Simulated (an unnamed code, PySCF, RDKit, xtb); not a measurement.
# Which structure has the formula SnSiH2Br?, part 2 of 2

Given the formula SnSiH2Br (odd number of electrons) and nothing else, which arrangement of the atoms is the most stable in the gas at 200 K, and what are its properties?

xtb, the unnamed code and PySCF; isolated molecules. The steps go on from the part before.

## Step 12: The ranking

Energies in kcal/mol from c394a; G adds the thermal terms to the CCSD(T)/def2-SVP + MP2/def2-TZVPP - MP2/def2-SVP energy. The columns left of the relaxed level are at the tight-binding geometries.

```csv
label,SMILES,spin,GFN2-xTB,HF/STO-3G,r2SCAN-D4/def2-SVP,PBE-D3(BJ)/def2-SVP,HF/def2-SVP,MP2/def2-SVP,CCSD(T)/def2-SVP + MP2/def2-TZVPP - MP2/def2-SVP,G,share at equilibrium,T1
c394a,[SiH2][Sn][Br] ‡,doublet,0.0,0.0,0.0,0.0,0.0,0.0,0.0,0.0,100.0 %,0.014
c593b,[Br][SiH][SnH] ‡,doublet,13.5,17.4,11.8,10.9,14.9,12.6,10.2,9.8,< 0.1 %,0.015
```

‡ marks the bonded skeleton alone, with all bonds drawn single: no Lewis structure was assigned that passes a check against the bond lengths.

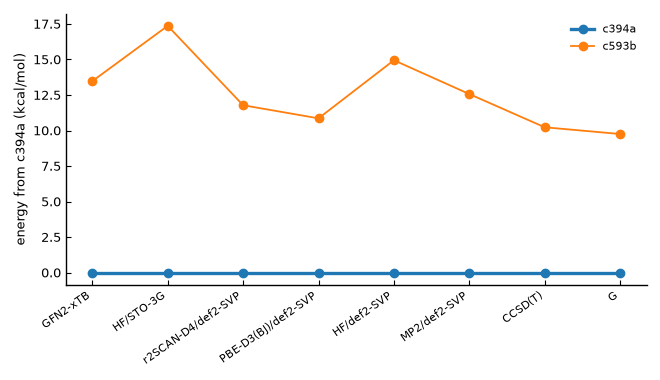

The finalists at each level, measured from c394a.

Lowest found: c394a, `[SiH2][Sn][Br]` ‡, a doublet of point group Cs. Bond lengths: Br1–Sn3 2.586 Å, Si2–Sn3 2.615 Å, Si2–H4 1.510 Å, Si2–H5 1.515 Å. Angles: Br1–Sn3–Si2 89.8°, Sn3–Si2–H4 126.2°, Sn3–Si2–H5 125.6°, H4–Si2–H5 108.2°.

```xyz
5

Br    0.1944   -1.1935    0.0050
Si   -3.4220   -0.6080    0.2447
Sn   -1.8442   -1.8011   -1.4655
H    -2.9968    0.0834    1.5181
H    -4.9278   -0.4925    0.1246
```

‡ marks the bonded skeleton alone, with all bonds drawn single: no Lewis structure was assigned that passes a check against the bond lengths.

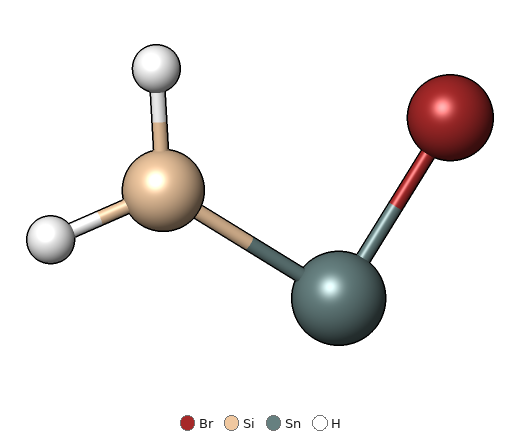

The lowest structure found, seen from a chosen angle (bromine red, silicon light orange, tin teal, hydrogen white).

## Step 13: Density, orbitals and dipole (PBE0/def2-TZVPD)

Contents of input.yaml:

```yaml
crystal:
  periodic: [false, false, false]
  atoms:
    - {symbol: Br, position_ang: [0.194387, -1.193481, 0.005035]}
    - {symbol: Si, position_ang: [-3.422003, -0.608035, 0.244731]}
    - {symbol: Sn, position_ang: [-1.844207, -1.801134, -1.465494]}
    - {symbol: H, position_ang: [-2.996753, 0.083407, 1.518131]}
    - {symbol: H, position_ang: [-4.927768, -0.492537, 0.124648]}
basis:
  gaussian:
    orbitals: def2-TZVPD
magnetization:
  spin_polarized: true
  initial_magnetization: 1
hamiltonian:
  xc: {name: PBE0}
output:
  forces: true
  orbitals: {seedname: orbitals}
```

Started as:

```
$ dft run input.yaml --threads 1 --pin off --max-ram 2610MiB --events-out events.jsonl --progress --plain --runs-dir runs
```

The program printed, cut to the lines that bear on the results:

```text
Warning: RAYON_NUM_THREADS=1 ignored (pool sized by the plan → 1); use --threads N
Functional definition: PBE0
  name "PBE0"
[...]
1358 factors; their error is unknown
[...]
mean field -83777.44608844 eV, -3078.7643573576 hartree, gradient 7.2e-5 eV, S^2 0.757059; 0 other end points of the search recorded, 0 dependent functions left out
[...]
reference -83777.44612915 eV, -3078.7643588537 hartree; 37, 36 occupied and 137, 138 virtual orbitals, 1358 factors
Total energy: -83777.44612915 eV, -3078.7643588537 hartree
Atom 0 at     0.194387    -1.193481     0.005035 Å, force    -0.274665    -0.091806    -0.215142 eV/Å
Atom 1 at    -3.422003    -0.608035     0.244731 Å, force    -0.080181     0.055636     0.078127 eV/Å
Atom 2 at    -1.844207    -1.801134    -1.465494 Å, force     0.106637     0.228742     0.414212 eV/Å
Atom 3 at    -2.996753     0.083407     1.518131 Å, force    -0.087774    -0.159080    -0.290807 eV/Å
Atom 4 at    -4.927768    -0.492537     0.124648 Å, force     0.335982    -0.033493     0.013610 eV/Å
Dipole moment:    -0.497627    -0.118766    -0.308333 e Å
```

Run time: 37 s. Hardware: 1 thread of Intel Xeon at 2.50GHz (Skylake/Cascade Lake), shared host; peak memory 0.61 GiB.

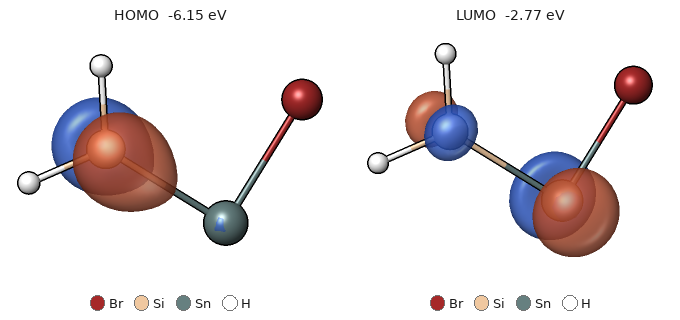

Frontier orbitals of this run (spin up), surfaces at ±0.2 Å^-3/2.

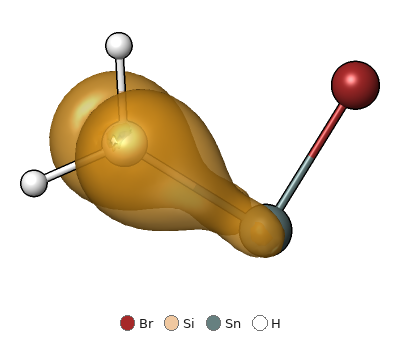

Spin density, surfaces at ±0.03 e/Å³.

## Step 14: Frequencies after a tight-binding relaxation (GFN2-xTB)

Contents of start.xyz:

```xyz
5
c394a
Br     0.194387    -1.193481     0.005035
Si    -3.422003    -0.608035     0.244731
Sn    -1.844207    -1.801134    -1.465494
H     -2.996753     0.083407     1.518131
H     -4.927768    -0.492537     0.124648
```

Started as:

```
$ xtb start.xyz --gfn 2 --ohess tight --uhf 1
```

The program printed, cut to the lines that bear on the results:

```text
* xtb version 6.7.1
[...]
          :  # basis functions                  32          :
[...]
          :  # electrons                        17          :
[...]
          :  Hamiltonian                  GFN2-xTB          :
[...]
          :  net charge                          0          :
          :  unpaired electrons                  1          :
[...]
   *** convergence criteria satisfied after 20 iterations ***
[...]
   *** GEOMETRY OPTIMIZATION CONVERGED AFTER 10 ITERATIONS ***
[...]
   *** convergence criteria satisfied after 3 iterations ***
[...]
         ::                     SUMMARY                     ::
         :::::::::::::::::::::::::::::::::::::::::::::::::::::
         :: total energy              -8.987719716184 Eh    ::
         :: gradient norm              0.000127487444 Eh/a0 ::
         :: HOMO-LUMO gap              1.429703990219 eV    ::
         ::.................................................::
         :: SCC energy                -9.009484861381 Eh    ::
         :: -> isotropic ES            0.014152570986 Eh    ::
         :: -> anisotropic ES          0.002800552994 Eh    ::
         :: -> anisotropic XC         -0.004646167097 Eh    ::
         :: -> dispersion             -0.004287904512 Eh    ::
         :: repulsion energy           0.021765145197 Eh    ::
         :: add. restraining           0.000000000000 Eh    ::
         :: total charge               0.000000000000 e     ::
         :::::::::::::::::::::::::::::::::::::::::::::::::::::
[...]
         9        1.0000           -0.3040225              -8.2729 (HOMO)
        10                         -0.2514820              -6.8432 (LUMO)
[...]
     #   Z          covCN         q      C6AA      α(0)
     1  35 Br       0.828    -0.328   194.020    22.458
     2  14 Si       2.773     0.329   182.215    29.640
     3  50 Sn       1.768     0.167   462.268    46.203
     4   1 H        0.916    -0.064     4.447     3.298
     5   1 H        0.915    -0.105     5.729     3.744
[...]
          | TOTAL ENERGY               -8.987719716179 Eh   |
          | TOTAL ENTHALPY             -8.965763031417 Eh   |
          | TOTAL FREE ENERGY          -9.005269280469 Eh   |
          | GRADIENT NORM               0.000127528996 Eh/α |
[...]
```

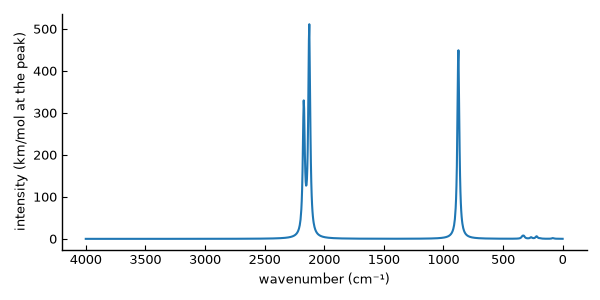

Harmonic infrared spectrum, unscaled, lines broadened by 10 cm⁻¹.

## Step 15: Electronic excitations (TD-CAM-B3LYP/def2-SVPD)

Contents of run.py:

```python
from pyscf import gto, dft, tdscf

mol = gto.M(
    atom='''
Br       0.194387      -1.193481       0.005035
Si      -3.422003      -0.608035       0.244731
Sn      -1.844207      -1.801134      -1.465494
H       -2.996753       0.083407       1.518131
H       -4.927768      -0.492537       0.124648
''',
    verbose=3,
    spin=1,
    max_memory=1860,
    ecp={'Sn': 'def2-svp'},
    basis='def2-svpd',
    charge=0,
)

myscf = dft.UKS(mol, xc='cam-b3lyp')
myscf = myscf.density_fit(auxbasis='def2-universal-jkfit')
myscf.grids.level = 2
myscf.max_cycle = 100
myscf.kernel()
if not myscf.converged:
    myscf = myscf.newton().run(myscf.mo_coeff, myscf.mo_occ)

e_final = myscf.e_tot
print(f'total energy: {e_final:.8f} hartree')

td = myscf.TDA()
td.nstates = 5
td.kernel()
td.analyze()
roots = td.e * 27.211386
osc = td.oscillator_strength()
print('state   eV      nm      f')
for i, (w, f) in enumerate(zip(roots, osc), 1):
    print('%3d %9.4f %8.1f %9.5f' % (i, w, 1239.842 / w, f))
```

Started as:

```
$ OMP_NUM_THREADS=1 python run.py
```

The program printed:

```text
WARN: HOMO -0.611608619934891 >= LUMO -0.611608619934891

converged SCF energy = -3078.86851908949  <S^2> = 0.75490348  2S+1 = 2.0048975
total energy: -3078.86851909 hartree
Excitation energies (eV)
[1.77344184 2.40057032 2.76984767 3.29948063 3.64533433]

** Excitation energies and oscillator strengths **
state   eV      nm      f
  1    1.7734    699.1   0.00062
  2    2.4006    516.5   0.08713
  3    2.7698    447.6   0.00311
  4    3.2995    375.8   0.00045
  5    3.6453    340.1   0.00473
```

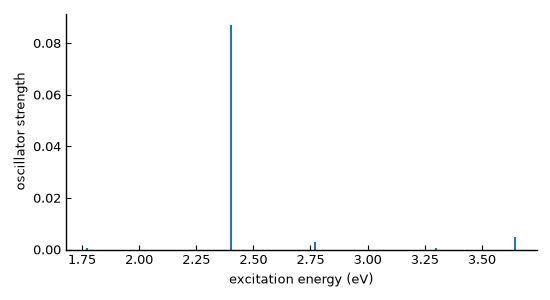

Vertical excitations as sticks.

The roots found:

| excited state | energy (eV) | strength |
| --- | --- | --- |
| 1 | 1.773 | 0.0006 |
| 2 | 2.401 | 0.0871 |
| 3 | 2.770 | 0.0031 |
| 4 | 3.299 | 0.0004 |
| 5 | 3.645 | 0.0047 |

## Step 16: The cation at the same geometry (PBE0/def2-TZVPD)

Contents of input.yaml:

```yaml
crystal:
  periodic: [false, false, false]
  atoms:
    - symbol: Br
      position_ang: [0.194387, -1.193481, 0.005035]
    - symbol: Si
      position_ang: [-3.422003, -0.608035, 0.244731]
    - symbol: Sn
      position_ang: [-1.844207, -1.801134, -1.465494]
    - symbol: H
      position_ang: [-2.996753, 0.083407, 1.518131]
    - symbol: H
      position_ang: [-4.927768, -0.492537, 0.124648]
basis:
  gaussian: {orbitals: def2-TZVPD}
hamiltonian: {xc: {name: PBE0}}
total_charge: 1
```

Started as:

```
$ dft run input.yaml --threads 1 --pin off --max-ram 2610MiB --events-out events.jsonl --progress --plain --runs-dir runs
```

The program printed:

```text
Warning: RAYON_NUM_THREADS=1 ignored (pool sized by the plan → 1); use --threads N
[... 2 set-up lines as earlier in the session ...]
  parameter a = 0.25
  parameter kappa = 0.804
  parameter beta = 0.06672455060314922
  exchange = (1 - a)*pbe_x(kappa = kappa, mu = beta*pi^2/3) + a*exact_x
  correlation = pbe_c(beta = beta)
1358 factors; their error is unknown
mean field evaluation 1: about -83766.0073 eV, gradient 3.0e1 eV
mean field evaluation 2: about -83714.3146 eV, gradient 1.1e2 eV
mean field evaluation 4: about -83769.0245 eV, gradient 6.7e0 eV
mean field evaluation 8: about -83769.1257 eV, gradient 2.5e-1 eV
mean field evaluation 16: about -83769.5243 eV, gradient 2.3e-4 eV
mean field -83769.52433627 eV, -3078.4732383348 hartree, gradient 8.1e-5 eV, S^2 0.000000; 0 other end points of the search recorded, 0 dependent functions left out
reference -83769.52437520 eV, -3078.4732397654 hartree; 36, 36 occupied and 138, 138 virtual orbitals, 1358 factors
Total energy: -83769.52437520 eV, -3078.4732397654 hartree
```

It took 16 s on 1 thread of Intel Xeon at 2.50GHz (Skylake/Cascade Lake), shared host; peak memory 0.44 GiB.

Difference from the parent: 7.92 eV. Only this spin of the product was run; a higher spin can lie lower.

## Step 17: The anion at the same geometry (PBE0/def2-TZVPD)

Contents of input.yaml:

```yaml
crystal:
  periodic: [false, false, false]
  atoms:
    - {symbol: Br, position_ang: [0.194387, -1.193481, 0.005035]}
    - {symbol: Si, position_ang: [-3.422003, -0.608035, 0.244731]}
    - {symbol: Sn, position_ang: [-1.844207, -1.801134, -1.465494]}
    - {symbol: H, position_ang: [-2.996753, 0.083407, 1.518131]}
    - {symbol: H, position_ang: [-4.927768, -0.492537, 0.124648]}
basis:
  gaussian:
    orbitals: def2-TZVPD
scf:
  lower_state_search: off
hamiltonian:
  xc: pbe0
total_charge: -1
```

Started as:

```
$ dft run input.yaml --threads 1 --pin off --max-ram 2610MiB --events-out events.jsonl --progress --plain --runs-dir runs
```

The program printed, cut to the lines that bear on the results:

```text
Warning: RAYON_NUM_THREADS=1 ignored (pool sized by the plan → 1); use --threads N
[... 2 set-up lines as earlier in the session ...]
[...]
1358 factors; their error is unknown
[...]
mean field -83779.48791264 eV, -3078.8393930131 hartree, gradient 1.5e-6 eV, S^2 0.000000; 0 other end points of the search recorded, 0 dependent functions left out
reference -83779.48795077 eV, -3078.8393944143 hartree; 37, 37 occupied and 137, 137 virtual orbitals, 1358 factors
Total energy: -83779.48795077 eV, -3078.8393944143 hartree
Checks for a lower state left out: stability, starts, cluster_reference, orbital_swaps, neighbouring_geometries, increment
```

Wall time 13 s (1 thread of Intel Xeon at 2.50GHz (Skylake/Cascade Lake), shared host); peak memory 0.44 GiB.

Parent less the species with the added electron: 2.04 eV.

## Step 18: The quartet at the same geometry (PBE0/def2-TZVPD)

Contents of input.yaml:

```yaml
crystal:
  periodic: [false, false, false]
  atoms:
    - symbol: Br
      position_ang: [0.194387, -1.193481, 0.005035]
    - symbol: Si
      position_ang: [-3.422003, -0.608035, 0.244731]
    - symbol: Sn
      position_ang: [-1.844207, -1.801134, -1.465494]
    - symbol: H
      position_ang: [-2.996753, 0.083407, 1.518131]
    - symbol: H
      position_ang: [-4.927768, -0.492537, 0.124648]
basis:
  gaussian:
    orbitals: def2-TZVPD
magnetization:
  spin_polarized: true
  initial_magnetization: 3
hamiltonian:
  xc: {name: PBE0}
```

Started as:

```
$ dft run input.yaml --threads 1 --pin off --max-ram 2610MiB --events-out events.jsonl --progress --plain --runs-dir runs
```

The program printed, cut to the lines that bear on the results:

```text
Warning: RAYON_NUM_THREADS=1 ignored (pool sized by the plan → 1); use --threads N
[... 7 set-up lines as earlier in the session ...]
1358 factors; their error is unknown
mean field evaluation 1: about -83773.8531 eV, gradient 1.0e1 eV
mean field evaluation 2: about -83773.7842 eV, gradient 1.2e1 eV
mean field evaluation 4: about -83774.6964 eV, gradient 1.2e0 eV
mean field evaluation 8: about -83774.7057 eV, gradient 5.7e-2 eV
mean field evaluation 16: about -83775.1034 eV, gradient 6.5e-4 eV
mean field -83775.10344487 eV, -3078.6782667944 hartree, gradient 1.0e-5 eV, S^2 3.762517; 2 other end points of the search recorded, 0 dependent functions left out
reference -83775.10348678 eV, -3078.6782683346 hartree; 38, 35 occupied and 136, 139 virtual orbitals, 1358 factors
Total energy: -83775.10348678 eV, -3078.6782683346 hartree
```

It took 42 s on 1 thread of Intel Xeon at 2.50GHz (Skylake/Cascade Lake), shared host; peak memory 0.61 GiB.

It lies 2.34 eV above the doublet.

## Step 19: Stability of the SCF solution (PBE0/def2-SVP)

start.xyz: that of step 14 with these lines changed.

```diff
@@ -1,3 +1,3 @@
 5
-c394a
+BrH2SiSn
 Br     0.194387    -1.193481     0.005035
```

Contents of calc.py:

```python
from pyscf import gto, dft

system = gto.M(
    atom='start.xyz',
    verbose=3,
    basis='def2-svp',
    spin=1,
    max_memory=1860,
    ecp={'Sn': 'def2-svp'},
)

myscf = dft.UKS(system)
myscf.xc = 'pbe0'
myscf = myscf.density_fit(auxbasis='def2-universal-jkfit')
myscf.grids.level = 3
myscf.max_cycle = 100
myscf.kernel()
if not myscf.converged:
    myscf = myscf.newton().run(myscf.mo_coeff, myscf.mo_occ)

e_final = myscf.e_tot
print('E = %.10f Eh' % e_final)
mo_i, mo_e, stable_i, stable_e = myscf.stability(internal=True, external=True, return_status=True)
print('stable: internal', stable_i, 'external', stable_e)
```

Started as:

```
$ OMP_NUM_THREADS=1 python calc.py
```

The program printed:

```text
WARN: HOMO -0.597574383476301 >= LUMO -0.597574383476301

converged SCF energy = -3078.34387152353  <S^2> = 0.75578712  2S+1 = 2.0057788
E = -3078.3438715235 Eh
<class 'pyscf.df.df_jk.DFUKS'> wavefunction is stable in the internal stability analysis
<class 'pyscf.df.df_jk.DFUKS'> wavefunction is stable in the real -> complex stability analysis
<class 'pyscf.df.df_jk.DFUKS'> wavefunction has an UHF/UKS -> GHF/GKS instability
stable: internal True external False
```

The stability test raises a flag; for an open shell a flag towards a general spinor solution can be the free rotation of the spin.

## Step 20: Results

This closing draws on all 2 parts.

| quantity | value |
| --- | --- |
| lowest structure found | [SiH2][Sn][Br] ‡, doublet, Cs |
| next finalist | [Br][SiH][SnH] ‡, doublet, 9.8 kcal/mol higher in G |
| share at equilibrium, among the finalists | 100.0 % |
| funnel | 14 starts, 10 minima at GFN2-xTB, 6 screening runs, 3 relaxed, 2 ranked |
| harmonic wavenumbers, lowest and highest (PBE-D3(BJ)/def2-SVP) | 77 and 2145 cm⁻¹ |
| rotational constants, same geometry | 0.1047, 0.04463, 0.0313 cm⁻¹ |
| dipole moment (PBE0/def2-TZVPD) | 2.87 D |
| HOMO energy (highest over α and β) (PBE0/def2-TZVPD) | -6.15 eV |
| LUMO energy (lowest over α and β) (PBE0/def2-TZVPD) | -3.60 eV |
| lowest excitation (TD-CAM-B3LYP/def2-SVPD) | 1.77 eV (f = 0.001) |
| strongest of the states computed, same level | 2.40 eV (f = 0.087) |
| vertical ionisation energy (to the singlet cation) | 7.92 eV |
| vertical electron affinity | 2.04 eV |
| vertical quartet less doublet | +2.34 eV |

**Reading.** The search ends on `[SiH2][Sn][Br]` ‡. The margin of 9.8 kcal/mol over the next finalist is beyond the usual error of the last level; it says nothing of structures that weren't ranked. GFN2-xTB, HF/STO-3G, r2SCAN-D4/def2-SVP, PBE-D3(BJ)/def2-SVP, HF/def2-SVP and MP2/def2-SVP already put its bonding pattern lowest among the structures in one piece. Spin-orbit coupling, which matters for elements this heavy, is left out. One minimum inside the window was never screened. The stability test raises a flag; for an open shell a flag towards a general spinor solution can be the free rotation of the spin. Lowest found is not proven lowest: the search is finite, and each finalist counts with one conformer.

‡ marks the bonded skeleton alone, with all bonds drawn single: no Lewis structure was assigned that passes a check against the bond lengths.
